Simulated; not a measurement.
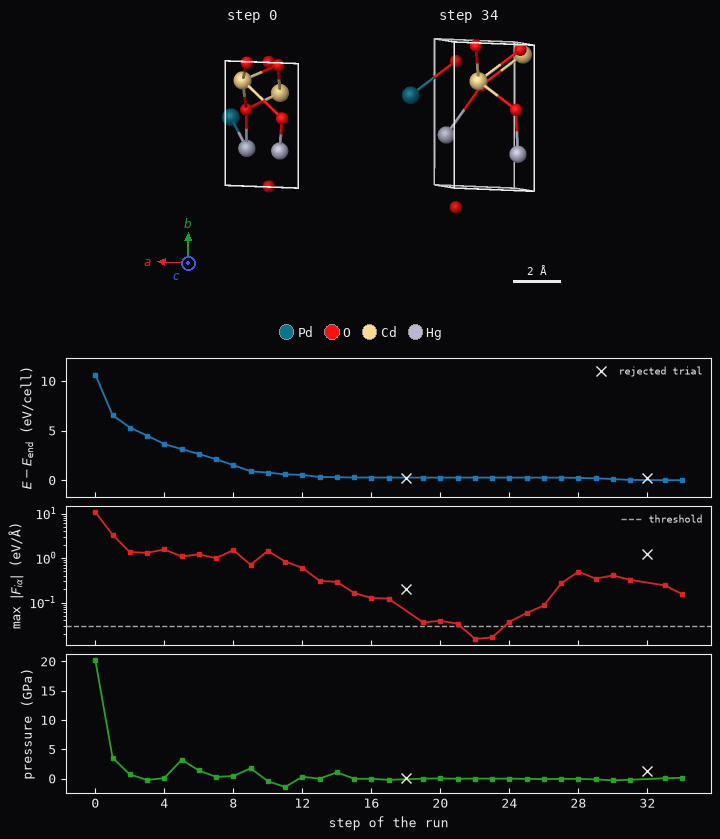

First and last geometry of a relaxation of an interface cell of composition Cd2Hg2PdO5, with the history of the run. A ball-and-stick model of the cell of the calculation, seen along the c axis.

The start is a stack structure.

Computed with an electronic-structure code, DFT, PAW plane waves, r2SCAN+U. Set-up: plane-wave cutoff 500 eV; k-point mesh 6 × 4 × 2; occupations cold; smearing width 0.152 eV; mesh shifted by (0.5, 0.5, 0.5); collinear spin; U = 1.23 eV on Pd d; cell and atoms relaxed; force threshold 0.03 eV/Å; at most 60 steps.

Q: Did the run converge, and what did it change?

A: The run was cut off at its time limit before the relaxation converged, so the last structure is only a point on the way. The Pd atom moves most relative to the cell: 1.70 Å roughly along [3 1 −1]. Largest moves by element: Pd 1.70 Å, O 1.48 Å, Cd 1.35 Å, Hg 1.03 Å. The drawn cell changes as follows: a 3.145 → 3.441 Å (+9.4 %), b 5.342 → 6.269 Å (+17.3 %), c 10.472 → 7.841 Å (−25.1 %), α 89.4° → 91.2°, β 89.1° → 99.8°, γ 87.8° → 87.7°; the volume changes by −5.3 %. Near-neighbour distances that change, for instance: O–Pd 4.457 → 2.155 Å, Cd–O 4.298 → 2.280 Å, O–Pd 3.800 → 2.182 Å, O–Pd 3.191 → 2.223 Å. New bonds form: Cd–O (4.30 → 2.28 Å), O–O (1.97 → 1.33 Å), O–Pd (3.17 → 2.43 Å), O–Pd (3.19 → 2.22 Å). Among the angles between lasting bonds that change: O–Cd–O 116.1° → 75.0°, O–Cd–O 112.6° → 76.9°, Cd–O–Hg 155.7° → 121.2°. After 32 accepted moves (34 points after the start) the energy has fallen by 10.651 eV per cell of the calculation. Largest force component: 11 eV/Å at the start, 0.16 eV/Å at the end. Pressure: 20.20 GPa at the start and 0.14 GPa at the end. The line search rejected the trial steps at points 18, 32 of the run. Cost: 77 min on 2 threads of Arm Neoverse V1, on a shared host, peak memory 1.3 GiB.
